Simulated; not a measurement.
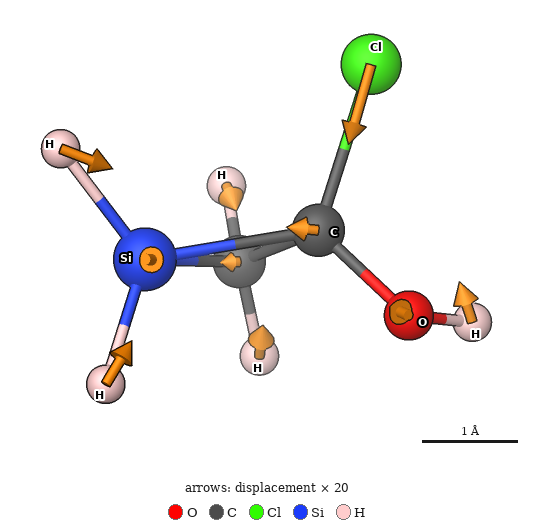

This is a relaxation of C₂H₅ClOSi. The starting structure is drawn; orange arrows show the displacements, 20 times their true length. The two geometries are superimposed by the best rigid fit.

The picture is a ball-and-stick view, seen at a tilt.

The start comes from PBE-D4/def2-SVP.

All numbers below come from RKS PBE0-D4/def2-TZVP.

Input
```yaml
crystal:
  periodic: [false, false, false]
  atoms:
    - {symbol: O, position_ang: [-0.511025, 0.673567, 1.619868]}
    - {symbol: C, position_ang: [0.297706, 0.273207, 0.585939]}
    - {symbol: Cl, position_ang: [2.088196, 0.301474, 0.982353]}
    - {symbol: C, position_ang: [-0.100990, -0.968874, -0.226014]}
    - {symbol: Si, position_ang: [-0.172826, 0.656574, -1.200521]}
    - {symbol: H, position_ang: [-0.517830, -0.049053, 2.284424]}
    - {symbol: H, position_ang: [-1.068319, -1.414614, 0.070398]}
    - {symbol: H, position_ang: [0.685099, -1.711789, -0.440393]}
    - {symbol: H, position_ang: [-1.522421, 1.230838, -1.486582]}
    - {symbol: H, position_ang: [0.905710, 0.957470, -2.186471]}
basis:
  gaussian: {orbitals: def2-TZVP}
hamiltonian: {xc: pbe0, dispersion: d4}
relax: {f_tol: 0.005, max_steps: 150}
```

Run as
```bash
dft run in.yaml --threads 4 --pin off --events-out ev --progress --plain --max-ram 10444MiB
```

**Atoms of which element are displaced furthest, and by how much?**

Chlorine: up to 0.045 Å, against 0.030 Å for hydrogen.

**Describe the change and its energy.**

The largest move after the best rigid fit is that of Cl3, 0.045 Å. By element the largest moves are Cl 0.045 Å, H 0.030 Å, Si 0.022 Å, O 0.021 Å, C 0.018 Å. Near-neighbour distances that change, for instance: C2–Cl3 1.834 → 1.793 Å, C4–Si5 1.897 → 1.865 Å, C2–Si5 1.887 → 1.858 Å, C4–H8 1.103 → 1.084 Å. Over 5 accepted moves (6 points after the start) the energy falls by 0.055 eV. The largest force component goes from 0.78 to 0.0035 eV/Å. The line search rejected the trial step at point 5 of the run, counted from 0.

The PBE0-D4/def2-TZVP relaxation behind this (10 atoms in its input) took 26 s of wall time on 4 threads of Arm Neoverse V1. The host was shared, and the program was a development build.
